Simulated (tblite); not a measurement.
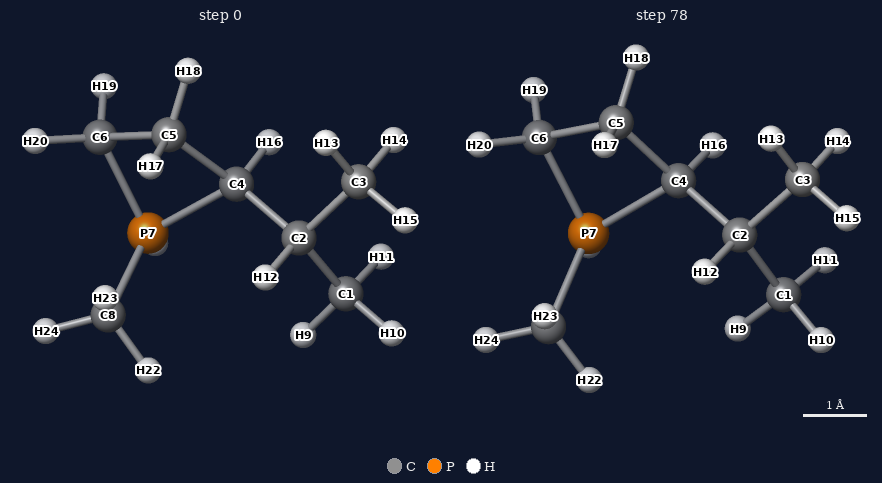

The structure of C$_{7}$H$_{16}$P (charge +1) before (left) and after (right) a relaxation, at one scale.

A ball-and-stick model, seen at a tilt.

Theory: GFN2-xTB geometry optimisation, gas phase (tblite 0.8.0). 

### Summarise the run.

After 78 geometry steps the energy has fallen by 6.62 kcal/mol. The atom that moves furthest after the best rigid fit is an H atom (0.40 Å). By element the largest moves are H 0.40 Å, C 0.26 Å, P 0.07 Å. Among the contacts that change: C–P 1.805 → 1.843 Å, C–P 1.795 → 1.826 Å, C–C 1.580 → 1.552 Å, H–P 1.403 → 1.384 Å. Bond angles that change, for instance: C–P–H 121.5° → 109.0°, C–P–C 109.5° → 117.6°, C–P–C 107.0° → 112.9°.
